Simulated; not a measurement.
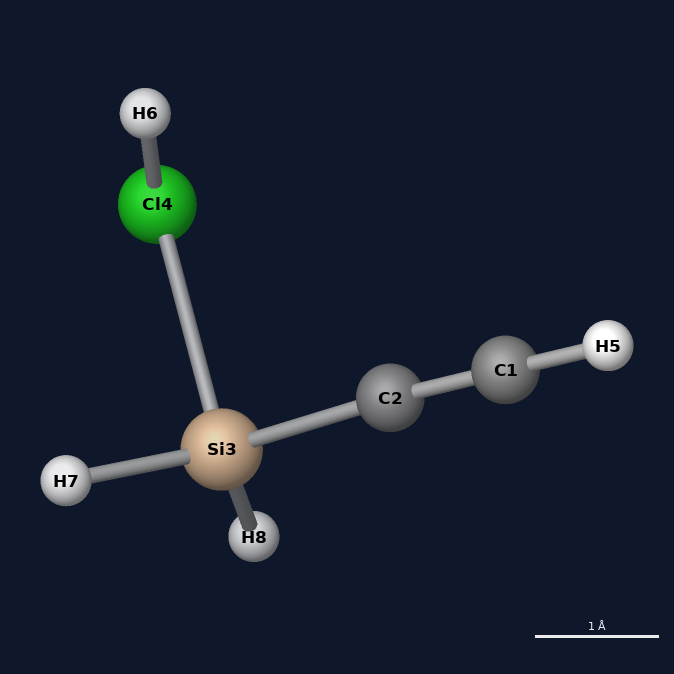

Orthographic view with a scale bar. The species has charge +1 and is a spin singlet. The geometry was computed by an optimisation with PBE0-D4/def2-TZVP. No frequency run is at hand to confirm it as a minimum.

Write Cartesian coordinates in Å in the frame of the picture: x to the right, y up, z towards the viewer, origin at the mean of the atomic positions.

```xyz
8
C2H4ClSi
C    1.74  -0.06   1.29
C    0.79  -0.29   0.58
Si  -0.59  -0.71  -0.44
Cl  -1.12   1.29  -1.47
H    2.58   0.14   1.93
H   -1.21   2.04  -0.41
H   -1.86  -0.97   0.24
H   -0.32  -1.43  -1.70
```

Time and hardware: the PBE0-D4/def2-TZVP run behind this (8 atoms in its input) took 23 s of wall time on 2 threads of Intel Xeon Platinum 8488C. The host was shared with other jobs. The program was a development build.
